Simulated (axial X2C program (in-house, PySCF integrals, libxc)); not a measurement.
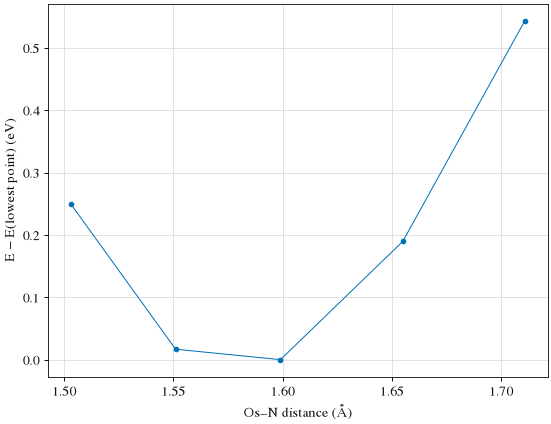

Figure 1. Energy at 5 bond lengths, for one set of occupations held fixed; the line joins the points. A polynomial of degree 3 through 5 points gives rₑ = 1.579 Å, ωₑ = 1297 cm⁻¹ and Bₑ = 0.5183 cm⁻¹. The minimum lies 4.79 eV below Os⁻ + N, each computed as one determinant at the same level.

## OsN⁻: relativistic diatomic calculation

- system: OsN⁻, single determinant with Ω = 0.
- method: PBE50, two-component X2C with atomic mean-field Coulomb and Gaunt terms, Os dyall-acv3z, N dyall-av3z (cores contracted) (axial X2C program (in-house, PySCF integrals, libxc))

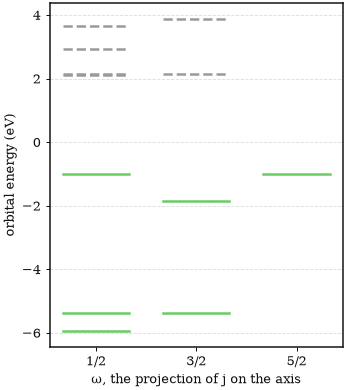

Figure 2. Orbital energies near the frontier at 1.60 Å, filled (solid) and empty (dashed); the Kramers partners at −ω are degenerate and not drawn. The highest filled spinor (1/2; 57 % Os s, 16 % N p) lies at −1.01 eV, the lowest empty one (1/2; 99 % Os p) at 2.12 eV.

These pictures come from the run below.

## The input
```
{"zs": [76, 7], "q": -1, "bas": ["dyall-acv3z", "dyall-av3z"], "levels": ["PBE0", "HF", "PBE50"], "cc": true, "r0": 1.76, "thr": -2.0, "nmax": 90, "npts": 10, "nst": 2, "ntry": 6}
```

The line is the task of a batch: nuclear charges, charge, bases, the levels to run, a first guess of the distance and further settings. This report covers PBE50 with spin-orbit coupling. The log is that of the reference distance 1.599 Å.

Launched within a batch (the task file carries these settings):
```bash
python <driver script> task.json out
```

## The program's output
```
two-component X2C + atomic mean field  PBE50
basis functions 244  fitting functions 1216  grid points 5074
iter        total energy     max residual
   1     -17309.932843872     3.56e-01
   2     -17309.938366521     9.89e-03
   3     -17309.938475529     5.83e-02
   4     -17309.938991057     2.94e-03
   5     -17309.938997870     1.28e-03
   6     -17309.939002166     1.10e-03
   7     -17309.939004355     4.65e-04
   8     -17309.939004826     9.72e-05
   9     -17309.939005056     1.24e-04
  10     -17309.939005107     2.59e-05
  11     -17309.939005112     8.38e-06
converged
one-electron -24094.90283173  Coulomb 6975.60883835  exact exchange -172.95105483  xc functional -178.35390645  nuclear repulsion 176.06146104  atomic mean-field constant -15.40151150
```

## The points of the curve

```csv
R (Å),E (hartree),"dipole (D; origin at the first atom, positive when the second is positive)",highest filled (eV),lowest empty (eV)
1.503,−17309.929844,−1.00,−0.86,2.12
1.551,−17309.938391,−1.44,−0.94,2.12
1.599,−17309.939005,−1.85,−1.01,2.12
1.655,−17309.932033,−2.32,−1.08,2.12
1.711,−17309.919016,−2.78,−1.15,2.12
```

## Key numbers

| quantity | value |
| --- | --- |
| outcome | converged |
| bond length rₑ | 1.579 Å |
| ωₑ | 1297 cm⁻¹ |
| energy at the minimum | −17309.93959 hartree |
| depth below the fragments | 4.79 eV |
| hardware | 1 thread of Arm Neoverse V1, 24 GiB of memory available, shared host |
| wall time | 17 s |
| peak memory | 0.91 GiB |

## Notes

Limits: 5 of the 10 points asked for were kept.
